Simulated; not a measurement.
## How methods differ on Ge2H6 (digermane)

Ge2H6: 8 atoms, total charge 0, spin state singlet. As SMILES, `[GeH3][GeH3]`. Geometry: optimised at wB97X-V/def2-SVP.

```xyz
8

Ge   -0.5680    0.2813   -1.0278
Ge    0.5680   -0.2813    1.0278
H    -0.3589   -0.8263   -2.0729
H    -2.0760    0.4417   -0.7770
H    -0.0214    1.6013   -1.5950
H     0.3656    0.8300    2.0702
H     2.0749   -0.4495    0.7755
H     0.0158   -1.5971    1.5992
```

Each level gives the dissociation energy of the Ge2–Ge1 bond into doublet GeH3 and doublet GeH3 (shapes relaxed at wB97X-V/def2-SVP, no zero-point term) (eV). The values are calculated.

```json
{"level": "HF/def2-TZVP", "kind": "Hartree–Fock", "program": "unnamed code", "value (eV)": "2.22", "less CCSD(T)/def2-TZVP": "-0.96", "CPU time (all runs)": "1.6 s"}
{"level": "PBE/def2-TZVP", "kind": "GGA", "program": "unnamed code", "value (eV)": "3.06", "less CCSD(T)/def2-TZVP": "-0.12", "CPU time (all runs)": "2.3 s"}
{"level": "B3LYP/def2-TZVP", "kind": "global hybrid", "program": "unnamed code", "value (eV)": "2.95", "less CCSD(T)/def2-TZVP": "-0.23", "CPU time (all runs)": "3.1 s"}
{"level": "wB97M-V/def2-TZVP", "kind": "range-separated hybrid", "program": "unnamed code", "value (eV)": "3.12", "less CCSD(T)/def2-TZVP": "-0.06", "CPU time (all runs)": "11 s"}
{"level": "MP2/def2-TZVP", "kind": "perturbation theory", "program": "unnamed code", "value (eV)": "3.22", "less CCSD(T)/def2-TZVP": "+0.04", "CPU time (all runs)": "2.5 s"}
{"level": "CCSD(T)/def2-TZVP", "kind": "coupled cluster or CI", "program": "unnamed code", "value (eV)": "3.18", "less CCSD(T)/def2-TZVP": "0.00", "CPU time (all runs)": "15 s"}
```

Differences are taken from CCSD(T)/def2-TZVP for orientation; it has basis-set and higher-order errors of its own. All-electron rows without a relativistic Hamiltonian named are non-relativistic. The values span 2.22 to 3.22 eV. Hartree–Fock misses the correlation of the electron pair that is broken and comes out low. Measured bond enthalpies also hold zero-point and thermal terms, a few tenths of an eV less. In the correlated wave-function rows the outer d shell of Ge is correlated, in sets not made for it. CPU times are rough (shared hosts): they show what a rung costs within a factor of a few.

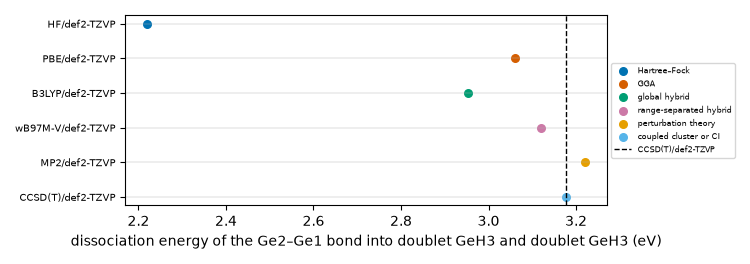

The values of the table, level by level.

Hardware for the timed run behind this: one thread of Intel Xeon 6975P-C (Granite Rapids). The machine was shared with other jobs. The program was a development build.
